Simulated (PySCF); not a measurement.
# BH3S (SMILES BS), step by step

We compute a geometry optimisation (HF/LANL08), then the harmonic vibrations, then a single-point energy (NEVPT2(2,3)/6-311+G*), then the vertical excitations (EOM-CCSD/ANO-pVDZ) of BH3S. The job is set up through a Python script.

The calculation is run with PySCF 2.14.0.

## Step 1: The molecule

BH3S has 5 atoms, charge 0, and is taken as a singlet. As SMILES, `BS`. All atoms were displaced at random from a relaxed shape. The run starts from this shape.

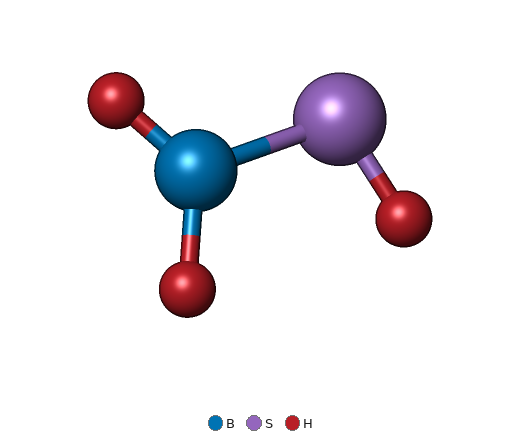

Viewed from a chosen angle; boron blue, sulfur purple, hydrogen red.

## Step 2: A structure relaxation at HF/LANL08 (core potential) (run 1)

run.py

```python
# BS
from pyscf import gto, scf
from pyscf.geomopt.geometric_solver import kernel as optimise

mol = gto.Mole()
mol.atom = [
    ('B', (-0.404637, -0.444700, 0.231479)),
    ('S', (0.246301, 1.180347, -0.188437)),
    ('H', (-1.519680, -0.492502, 0.290559)),
    ('H', (0.394253, -1.412696, 0.045091)),
    ('H', (1.452588, 0.902811, -0.354138)),
]
mol.ecp = {'S': 'lanl08'}
mol.max_memory = 1860
mol.verbose = 3
mol.spin = 0
mol.basis = {'default': 'lanl08', 'B': '6-311g**', 'H': '6-311g**'}
mol.build()

mf = scf.RHF(mol)
converged, mol_eq = optimise(mf, maxsteps=100, convergence_set='GAU_TIGHT')
print('converged:', converged)
print(mol_eq.tostring())

mf.reset(mol_eq)
mol = mol_eq
mf.kernel()
etot = mf.e_tot
print('E = %.10f Eh' % etot)
```

Run with:

```sh
$ OMP_NUM_THREADS=1 python run.py
```

Output:

```text
convergence_set           GAU_TIGHT
maxiter                   100
----------------------------------------------------------
Custom engine selected.
Bonds will be generated from interatomic distances less than 1.20 times sum of covalent radii
15 internal coordinates being used (instead of 15 Cartesians)
Internal coordinate system (atoms numbered from 1):
Distance 1-2
Distance 1-3
Distance 1-4
Distance 2-5
Angle 2-1-4
Angle 3-1-4
Angle 1-2-5
Out-of-Plane 1-2-3-4
Dihedral 3-1-2-5
Dihedral 4-1-2-5
Translation-X 1-5
Translation-Y 1-5
Translation-Z 1-5
Rotation-A 1-5
Rotation-B 1-5
Rotation-C 1-5
> ===== Optimization Info: ====
> Job type: Energy minimization
> Maximum number of optimization cycles: 100
> Initial / maximum trust radius (Angstrom): 0.100 / 0.300
> Convergence Criteria:
> Will converge when all 5 criteria are reached:
>  |Delta-E| < 1.00e-06
>  RMS-Grad  < 1.00e-05
>  Max-Grad  < 1.50e-05
>  RMS-Disp  < 4.00e-05
>  Max-Disp  < 6.00e-05
> === End Optimization Info ===

Geometry optimization cycle 1
Cartesian coordinates (Angstrom)
 Atom        New coordinates             dX        dY        dZ
   B  -0.404637  -0.444700   0.231479    0.000000  0.000000  0.000000
   S   0.246301   1.180347  -0.188437    0.000000  0.000000  0.000000
   H  -1.519680  -0.492502   0.290559    0.000000  0.000000  0.000000
   H   0.394253  -1.412696   0.045091    0.000000  0.000000 -0.000000
   H   1.452588   0.902811  -0.354138   -0.000000 -0.000000  0.000000

WARN: Mole.unit (angstrom) is changed to Bohr

converged SCF energy = -36.3339228517575
--------------- RHF_Scanner gradients ---------------
         x                y                z
0 B    -0.0576991449     0.0221744585     0.0348553843
1 S     0.0549945535    -0.0196913928    -0.0132470950
2 H     0.0365876441     0.0071866769    -0.0136553951
3 H     0.0246954399    -0.0222705145    -0.0160036054
4 H    -0.0585784926     0.0126007718     0.0080507112
----------------------------------------------
cycle 1: E = -36.3339228518  dE = -36.3339  norm(grad) = 0.123358
Step    0 : Gradient = 5.517e-02/7.096e-02 (rms/max) Energy = -36.3339228518
Hessian Eigenvalues: 2.30000e-02 3.12589e-02 5.00000e-02 ... 2.60980e-01 3.17966e-01 3.52958e-01

Geometry optimization cycle 2
Cartesian coordinates (Angstrom)
 Atom        New coordinates             dX        dY        dZ
   B  -0.433824  -0.433246   0.121165   -0.029187  0.011454 -0.110314
   S   0.268372   1.208104  -0.181942    0.022071  0.027757  0.006495
   H  -1.564827  -0.607364   0.364606   -0.045147 -0.114862  0.074047
   H   0.351265  -1.338373   0.079732   -0.042988  0.074323  0.034641
   H   1.547838   0.904139  -0.359007    0.095250  0.001328 -0.004869
converged SCF energy = -36.3467461704283
--------------- RHF_Scanner gradients ---------------
         x                y                z
0 B    -0.0222751910     0.0096965878     0.0011880509
1 S     0.0118485363    -0.0055208072    -0.0016054037
2 H     0.0062723223    -0.0053015043     0.0004142884
3 H     0.0075500591    -0.0021982571    -0.0007046574
4 H    -0.0033957267     0.0033239807     0.0007077218
----------------------------------------------
cycle 2: E = -36.3467461704  dE = -0.0128233  norm(grad) = 0.0303001
Step    1 : Displace = 1.028e-01/1.439e-01 (rms/max) Trust = 1.000e-01 (=) Grad = 1.355e-02/2.432e-02 (rms/max) E (change) = -36.3467461704 (-1.282e-02) Quality = 0.684
Hessian Eigenvalues: 2.29964e-02 4.56576e-02 5.00000e-02 ... 2.62266e-01 3.15131e-01 3.54393e-01

Geometry optimization cycle 3
Cartesian coordinates (Angstrom)
 Atom        New coordinates             dX        dY        dZ
   B  -0.364815  -0.492476   0.107931    0.069009 -0.059230 -0.013234
   S   0.210824   1.202783  -0.161403   -0.057548 -0.005321  0.020539
   H  -1.533149  -0.499629   0.340836    0.031678  0.107735 -0.023770
   H   0.334064  -1.423846   0.104314   -0.017202 -0.085473  0.024582
   H   1.521900   0.946428  -0.367124   -0.025937  0.042288 -0.008117
converged SCF energy = -36.3467518503934
--------------- RHF_Scanner gradients ---------------
         x                y                z
0 B     0.0172094605    -0.0166673892    -0.0054045178
1 S    -0.0152194606     0.0076822287     0.0028209684
2 H    -0.0034232494     0.0079935819     0.0014539750
3 H    -0.0056455488     0.0061341293     0.0017651028
4 H     0.0070787982    -0.0051425508    -0.0006355284
----------------------------------------------
cycle 3: E = -36.3467518504  dE = -5.67997e-06  norm(grad) = 0.0336019
Step    2 : Displace = 8.493e-02/1.158e-01 (rms/max) Trust = 1.000e-01 (=) Grad = 1.503e-02/2.456e-02 (rms/max) E (change) = -36.3467518504 (-5.680e-06) Quality = 0.002
Hessian Eigenvalues: 2.29081e-02 4.64869e-02 5.00000e-02 ... 2.96371e-01 3.38659e-01 3.70200e-01

Geometry optimization cycle 4
Cartesian coordinates (Angstrom)
 Atom        New coordinates             dX        dY        dZ
   B  -0.392628  -0.460940   0.134949   -0.027813  0.031536  0.027019
   S   0.244024   1.206760  -0.165584    0.033199  0.003977 -0.004181
   H  -1.555398  -0.560083   0.338587   -0.022249 -0.060454 -0.002249
   H   0.332614  -1.390559   0.092278   -0.001449  0.033286 -0.012036
   H   1.540213   0.938082  -0.375676    0.018313 -0.008346 -0.008552
converged SCF energy = -36.3482100134958
--------------- RHF_Scanner gradients ---------------
         x                y                z
0 B     0.0014029167    -0.0013094819     0.0024040824
1 S    -0.0017417559     0.0012423741    -0.0002180230
2 H    -0.0014417849    -0.0006978568    -0.0007359598
3 H    -0.0008379407     0.0011596850    -0.0008400069
4 H     0.0026185648    -0.0003947204    -0.0006100927
----------------------------------------------
cycle 4: E = -36.3482100135  dE = -0.00145816  norm(grad) = 0.00522802
Step    3 : Displace = 4.362e-02/6.501e-02 (rms/max) Trust = 4.246e-02 (-) Grad = 2.338e-03/3.076e-03 (rms/max) E (change) = -36.3482100135 (-1.458e-03) Quality = 0.902
Hessian Eigenvalues: 2.29180e-02 5.00000e-02 5.00000e-02 ... 2.82549e-01 3.32032e-01 4.01910e-01

Geometry optimization cycle 5
Cartesian coordinates (Angstrom)
 Atom        New coordinates             dX        dY        dZ
   B  -0.396016  -0.461358   0.117994   -0.003388 -0.000418 -0.016955
   S   0.243595   1.204738  -0.168542   -0.000429 -0.002023 -0.002958
   H  -1.549360  -0.552404   0.348206    0.006039  0.007679  0.009619
   H   0.337052  -1.395620   0.094980    0.004438 -0.005061  0.002703
   H   1.533553   0.937904  -0.368084   -0.006660 -0.000178  0.007591
converged SCF energy = -36.3482246229138
--------------- RHF_Scanner gradients ---------------
         x                y                z
0 B    -0.0036311544     0.0016693337    -0.0015426262
1 S     0.0020452738    -0.0005453629     0.0000253600
2 H     0.0012936999     0.0001410218     0.0005848192
3 H     0.0019803652    -0.0016964808     0.0005469120
4 H    -0.0016881844     0.0004314882     0.0003855349
----------------------------------------------
cycle 5: E = -36.3482246229  dE = -1.46094e-05  norm(grad) = 0.00592893
Step    4 : Displace = 1.144e-02/1.737e-02 (rms/max) Trust = 6.005e-02 (+) Grad = 2.651e-03/4.284e-03 (rms/max) E (change) = -36.3482246229 (-1.461e-05) Quality = 0.155
Hessian Eigenvalues: 2.30581e-02 5.00000e-02 5.00000e-02 ... 2.99059e-01 3.35483e-01 3.82634e-01

Geometry optimization cycle 6
Cartesian coordinates (Angstrom)
 Atom        New coordinates             dX        dY        dZ
   B  -0.392371  -0.462213   0.125143    0.003645 -0.000855  0.007149
   S   0.242593   1.204890  -0.167097   -0.001002  0.000153  0.001445
   H  -1.550453  -0.553623   0.343432   -0.001093 -0.001219 -0.004774
   H   0.333566  -1.395035   0.094310   -0.003486  0.000585 -0.000670
   H   1.535490   0.939241  -0.371234    0.001937  0.001336 -0.003150
converged SCF energy = -36.3482668436002
--------------- RHF_Scanner gradients ---------------
         x                y                z
0 B    -0.0001323792    -0.0001644429     0.0000145207
1 S     0.0000262293     0.0000773444    -0.0000089065
2 H     0.0000212062     0.0000039341     0.0000072232
3 H     0.0000338817     0.0001024952    -0.0000081269
4 H     0.0000510619    -0.0000193307    -0.0000047105
----------------------------------------------
cycle 6: E = -36.3482668436  dE = -4.22207e-05  norm(grad) = 0.000258391
Step    5 : Displace = 4.940e-03/8.108e-03 (rms/max) Trust = 5.721e-03 (-) Grad = 1.156e-04/2.116e-04 (rms/max) E (change) = -36.3482668436 (-4.222e-05) Quality = 1.009
Hessian Eigenvalues: 2.30511e-02 5.00000e-02 5.00000e-02 ... 2.97331e-01 3.35568e-01 3.85163e-01

Geometry optimization cycle 7
Cartesian coordinates (Angstrom)
 Atom        New coordinates             dX        dY        dZ
   B  -0.392046  -0.462303   0.125213    0.000325 -0.000090  0.000070
   S   0.242469   1.204797  -0.167018   -0.000124 -0.000093  0.000078
   H  -1.550278  -0.553268   0.343260    0.000175  0.000356 -0.000172
   H   0.333251  -1.395780   0.094452   -0.000314 -0.000745  0.000142
   H   1.535429   0.939814  -0.371353   -0.000062  0.000573 -0.000119
converged SCF energy = -36.3482669978584
--------------- RHF_Scanner gradients ---------------
         x                y                z
0 B    -0.0000356032    -0.0000597056     0.0000154123
1 S    -0.0000094738     0.0000347249    -0.0000013478
2 H    -0.0000053561     0.0000195977    -0.0000029211
3 H     0.0000268965     0.0000142799    -0.0000067831
4 H     0.0000235365    -0.0000088968    -0.0000043603
----------------------------------------------
cycle 7: E = -36.3482669979  dE = -1.54258e-07  norm(grad) = 9.17281e-05
Step    6 : Displace = 5.205e-04/8.297e-04 (rms/max) Trust = 8.090e-03 (+) Grad = 4.102e-05/7.120e-05 (rms/max) E (change) = -36.3482669979 (-1.543e-07) Quality = 1.198
Hessian Eigenvalues: 2.31186e-02 4.99993e-02 5.00000e-02 ... 3.04596e-01 3.36423e-01 4.08611e-01

Geometry optimization cycle 8
Cartesian coordinates (Angstrom)
 Atom        New coordinates             dX        dY        dZ
   B  -0.391959  -0.462256   0.125184    0.000088  0.000047 -0.000029
   S   0.242473   1.204776  -0.167044    0.000005 -0.000021 -0.000025
   H  -1.550177  -0.553293   0.343263    0.000101 -0.000025  0.000003
   H   0.333068  -1.395926   0.094490   -0.000183 -0.000146  0.000037
   H   1.535418   0.939960  -0.371339   -0.000010  0.000146  0.000014
converged SCF energy = -36.3482670149411
--------------- RHF_Scanner gradients ---------------
         x                y                z
0 B     0.0000011938    -0.0000103809     0.0000023856
1 S     0.0000042321    -0.0000012921    -0.0000013001
2 H     0.0000008764     0.0000052957    -0.0000011028
3 H    -0.0000004061     0.0000052364    -0.0000011764
4 H    -0.0000058962     0.0000011409     0.0000011937
----------------------------------------------
cycle 8: E = -36.3482670149  dE = -1.70827e-08  norm(grad) = 1.52524e-05
Step    7 : Displace = 1.416e-04/2.415e-04 (rms/max) Trust = 1.144e-02 (+) Grad = 6.821e-06/1.072e-05 (rms/max) E (change) = -36.3482670149 (-1.708e-08) Quality = 1.063
Hessian Eigenvalues: 2.31863e-02 4.99995e-02 5.00000e-02 ... 3.05022e-01 3.38891e-01 4.10265e-01

Geometry optimization cycle 9
Cartesian coordinates (Angstrom)
 Atom        New coordinates             dX        dY        dZ
   B  -0.391961  -0.462236   0.125182   -0.000003  0.000020 -0.000003
   S   0.242480   1.204791  -0.167037    0.000007  0.000015  0.000007
   H  -1.550178  -0.553324   0.343262   -0.000001 -0.000030 -0.000001
   H   0.333057  -1.395928   0.094494   -0.000011 -0.000001  0.000004
   H   1.535427   0.939956  -0.371346    0.000009 -0.000003 -0.000007
converged SCF energy = -36.3482670154073
--------------- RHF_Scanner gradients ---------------
         x                y                z
0 B    -0.0000006295    -0.0000001504     0.0000011238
1 S     0.0000011431     0.0000000184    -0.0000002195
2 H     0.0000002922     0.0000005574    -0.0000006033
3 H     0.0000007285    -0.0000004194    -0.0000004055
4 H    -0.0000015343    -0.0000000060     0.0000001043
----------------------------------------------
cycle 9: E = -36.3482670154  dE = -4.66272e-10  norm(grad) = 2.65198e-06
Step    8 : Displace = 1.970e-05/2.980e-05 (rms/max) Trust = 1.618e-02 (+) Grad = 1.186e-06/1.538e-06 (rms/max) E (change) = -36.3482670154 (-4.663e-10) Quality = 1.094
Hessian Eigenvalues: 2.31863e-02 4.99995e-02 5.00000e-02 ... 3.05022e-01 3.38891e-01 4.10265e-01
Converged! =D

converged: True
B          -0.39196144       -0.46223624        0.12518161
S           0.24248015        1.20479116       -0.16703737
H          -1.55017787       -0.55332367        0.34326220
H           0.33305723       -1.39592755        0.09449385
H           1.53542692        0.93995630       -0.37134628
converged SCF energy = -36.3482670154068
E = -36.3482670154 Eh
```

It took 7.2 s on 1 thread of Arm Neoverse V1, shared host; peak memory 0.14 GiB.

Steps, from the record of the run:

```csv
step,energy from the first frame kept (eV),largest force (eV/Å)
0,0.0000,3.6491
1,-0.3489,1.2508
2,-0.3491,1.2629
3,-0.3888,0.1582
4,-0.3892,0.2203
5,-0.3903,0.0109
6,-0.3903,0.0037
7,-0.3903,0.0006
8,-0.3903,0.0001
```

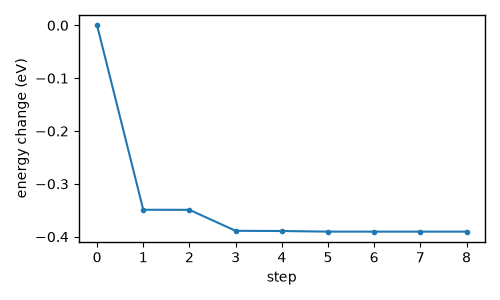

Energy along the run.

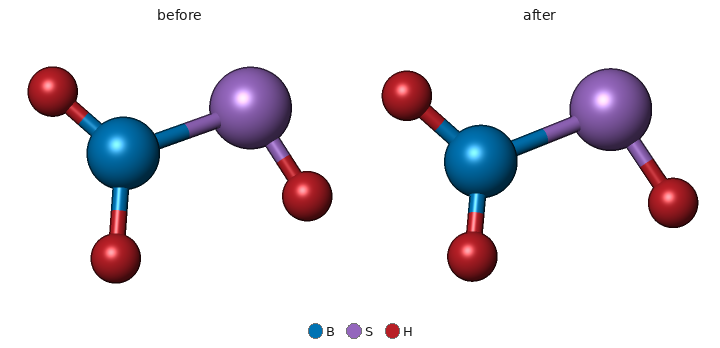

Before and after, at one scale.

After the run. Bond lengths: B1–S2 1.807 Å, B1–H3 1.182 Å, B1–H4 1.183 Å, S2–H5 1.336 Å. Angles: B1–S2–H5 100.5°, S2–B1–H3 116.4°, S2–B1–H4 120.6°, H3–B1–H4 123.0°.

## Step 3: Vibrational wavenumbers at HF/LANL08 (core potential) (run 2)

job.py

```python
from pyscf import gto, scf, symm
from pyscf.hessian import thermo

mol = gto.Mole()
mol.atom = [
    ('B', (-0.476024, -1.172851, 0.210929)),
    ('S', (0.158417, 0.494176, -0.081290)),
    ('H', (-1.634241, -1.263939, 0.429009)),
    ('H', (0.248994, -2.106543, 0.180241)),
    ('H', (1.451364, 0.229341, -0.285599)),
]
mol.verbose = 3
mol.basis = {'default': 'lanl08', 'B': '6-311g**', 'H': '6-311g**'}
mol.max_memory = 1860
mol.ecp = {'S': 'lanl08'}
mol.build()

calc0 = scf.RHF(mol)
calc0.kernel()

etot = calc0.e_tot
print('E = %.10f Eh' % etot)
hess = calc0.Hessian().kernel()
modes = thermo.harmonic_analysis(mol, hess)
thermo.dump_normal_mode(mol, modes)
symm.geom.TOLERANCE = 1e-3  # for the symmetry number
th = thermo.thermo(calc0, modes['freq_au'], 350, 101325)
thermo.dump_thermo(mol, th)
```

Run with:

```sh
$ OMP_NUM_THREADS=1 python job.py
```

Output:

```text
converged SCF energy = -36.3482670154071
E = -36.3482670154 Eh
Mode                                 0                   1                   2
Irrep
Freq [cm^-1]                      629.4471            735.3259            817.6730
Reduced mass [au]                   1.0333              1.0749              4.2039
Force const [Dyne/A]                0.2412              0.3424              1.6560
Char temp [K]                     905.6342           1057.9703           1176.4494
Normal mode                   x     y     z       x     y     z       x     y     z
       0   B                -0.00 -0.00 -0.01   -0.06  0.00  0.01   -0.08 -0.21  0.04
       1   S                 0.00  0.00  0.03    0.01  0.03 -0.01    0.03  0.08 -0.01
       2   H                -0.08 -0.05 -0.44   -0.00 -0.55  0.06   -0.08 -0.18  0.03
       3   H                 0.08  0.05  0.47    0.33  0.30 -0.09   -0.16 -0.29  0.06
       4   H                -0.13 -0.08 -0.72   -0.11 -0.62  0.09    0.04  0.14 -0.02
Mode                                 3                   4                   5
Irrep
Freq [cm^-1]                     1036.5403           1039.9413           1308.9054
Reduced mass [au]                   1.2232              1.2941              1.1711
Force const [Dyne/A]                0.7743              0.8246              1.1821
Char temp [K]                    1491.3507           1496.2440           1883.2235
Normal mode                   x     y     z       x     y     z       x     y     z
       0   B                -0.11  0.03  0.02    0.03  0.02  0.15   -0.04 -0.11  0.02
       1   S                 0.03 -0.03 -0.00   -0.00 -0.00 -0.01    0.00  0.01 -0.00
       2   H                -0.07 -0.36  0.05   -0.11 -0.07 -0.61   -0.11  0.65 -0.05
       3   H                 0.26  0.33 -0.08   -0.10 -0.06 -0.58    0.52  0.34 -0.13
       4   H                 0.15  0.67 -0.10   -0.01 -0.00 -0.04   -0.01 -0.05  0.01
Mode                                 6                   7                   8
Irrep
Freq [cm^-1]                     2707.4727           2808.9819           2837.9684
Reduced mass [au]                   1.0484              1.1298              1.0450
Force const [Dyne/A]                4.5280              5.2524              4.9589
Char temp [K]                    3895.4504           4041.4996           4083.2047
Normal mode                   x     y     z       x     y     z       x     y     z
       0   B                -0.02 -0.06  0.01    0.09 -0.04 -0.01   -0.03  0.01  0.00
       1   S                 0.00  0.00 -0.00   -0.01  0.00  0.00   -0.03  0.01  0.00
       2   H                 0.65  0.04 -0.12   -0.65 -0.05  0.12    0.17  0.01 -0.03
       3   H                -0.44  0.56  0.02   -0.37  0.48  0.02    0.11 -0.13 -0.01
       4   H                 0.01 -0.00 -0.00    0.25 -0.05 -0.04    0.92 -0.19 -0.15
temperature 350.0000 [K]
pressure 101325.00 [Pa]
Rotational constants [GHz] 131.49819 14.81276 13.31309
Symmetry number 1
Zero-point energy (ZPE) 0.03172 [Eh]   83273.584 [J/mol]
                           tot       elec      trans        rot        vib
Entropy [J/mol/K]       252.600      0.000    159.799     85.911      6.890
Cv [J/mol/K]             42.940      0.000     12.472     12.472     17.997
Cp [J/mol/K]             51.255      0.000     20.786     12.472     17.997
Internal energy [J/mol]                      4365.091   4365.091  85113.923
Internal energy [Eh]   -36.31252  -36.34827
Enthalpy [J/mol]                             7275.152   4365.091  85113.923
Enthalpy [Eh]          -36.31142
Gibbs free energy [J/mol]                  -48654.657 -25703.746  82702.491
Gibbs free energy [Eh] -36.34509
```

It took 5.1 s on 1 thread of Arm Neoverse V1, shared host; peak memory 0.14 GiB.

(Part 1 of 3 ends here.)
